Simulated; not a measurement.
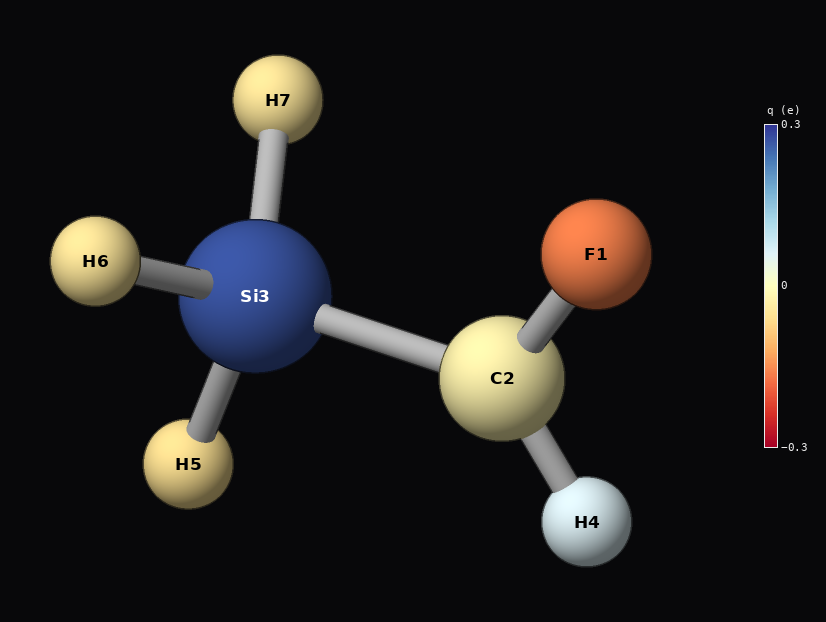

Atoms are coloured by their Mulliken charges. The species is neutral and a spin doublet. Computed geometry: PBE-D4/def2-SVP optimisation. No frequency run is at hand to confirm it as a minimum. Properties computed with UKS PBE-D4/def2-SVP.

List the Mulliken charges.

```tsv
atom	value (e)
F1	−0.16
C2	−0.02
Si3	0.27
H4	0.06
H5	−0.05
H6	−0.05
H7	−0.05
```

Mulliken values depend strongly on the basis set and can even reverse the polarity of a bond.

Cost: the run behind this (7 atoms in its input) took 11 s (wall time) on 2 threads of Arm Neoverse V1. The host was shared, so the time is rough. The program was a development build.
